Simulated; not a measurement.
## TiO2 (model cell, started as CdI2 type), mode at q = (0.333, 0.333, 0) of 123.5i cm⁻¹, pattern of space group no. 147: energy from the parent against largest atomic shift, fitted and tested on a withheld row

System: TiO2 (model cell, started as CdI2 type), mode at q = (0.333, 0.333, 0) of 123.5i cm⁻¹, pattern of space group no. 147, 3 Ti and 6 O in the cell. Cell as run: a = 4.760, b = 5.151, c = 5.151 Å, angles 60.0, 90.0, 90.0°, 9 atoms. From the study “TiO2 (model cell, started as CdI2 type): a soft mode frozen in”.

Method: DFT r2SCAN, scalar-relativistic, plane waves, PAW. Settings shared by all rows: cutoff 500 eV. Each path keeps the symmetry of its pattern, so a lower phase may lie along a pattern not tried. The q mesh stands for a supercell only 8.9 Å across, so branches between the solved wavevectors are rough. The starting cell was built on a prototype and not taken from a measurement, so the phase need not exist.

Computed values, one withheld:

| largest atomic shift (Å) | energy from the parent (meV/atom) |
| --- | --- |
| 0 | 0.00 |
| 0.04 | -0.46 |
| 0.08 | -1.72 |
| 0.14 | ? |
| 0.22 | -5.00 |
| 0.32 | 5.53 |

What energy from the parent should the row at largest atomic shift = 0.14 Å hold? Fit a suitable law to the other rows.

**Law.** Measured from the parent, where it is zero, the energy is expanded in even powers of the amplitude, as for a mode whose two signs are alike. In symbols, E = c2 u² + c4 u⁴ + c6 u⁶, with energy from the parent in meV/atom.

**Fit.** Least squares on 4 rows gives c2 = -297.059, c4 = 4518.35 and c6 = -10644.6.

| largest atomic shift (Å) | computed | fit | computed − fit |
| --- | --- | --- | --- |
| 0.04 | -0.46 | -0.464 | 0.004 |
| 0.08 | -1.72 | -1.719 | -0.001 |
| 0.22 | -5.00 | -5.000 | 0.000 |
| 0.32 | 5.53 | 5.530 | 0.000 |

The quadratic term is negative, so the parent is unstable along this mode; the fit's minimum lies at u = 0.195 Å, 5.35 meV/atom down.

**Prediction.** At largest atomic shift = 0.14 Å the law predicts -4.167 meV/atom. The computed value is -4.14 meV/atom, 0.027 above the prediction (0.6 % of it). The row lies between fitted rows, so this is an interpolation.

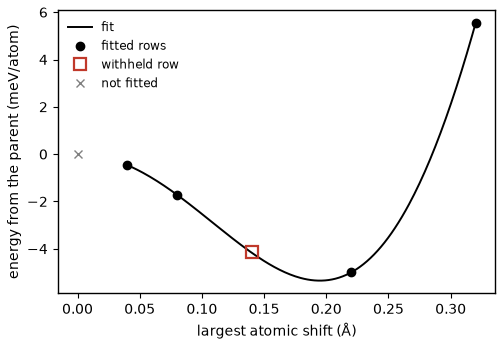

The rows, the fitted law and the withheld row.

Measured cost of this study's runs, whether or not they are used above (r2SCAN, TiO2, cutoff 500 eV), all on 4 threads of Arm Neoverse V2, shared host:

| run | atoms | k-mesh | q-mesh | runs | wall time |
| --- | --- | --- | --- | --- | --- |
| SCF | 3 | 9×9×4 | – | 1 | 1 s |
| cell relaxation | 3 | 9×9×4 | – | 3 | 2.7 to 4.8 s each |
| DFPT phonons | 3 | 9×9×4 | – | 1 | 57 s |
| DFPT phonons | 3 | 9×9×4 | 3×3×2 | 1 | 5.2 min |
| SCF | 9 | 4×6×6 | – | 6 | 4.2 to 7.1 s each |

[Hosts, paths, dates, database ids (printed as entryN), source tags and the programs' standing remarks are cut or masked in the printed files.]
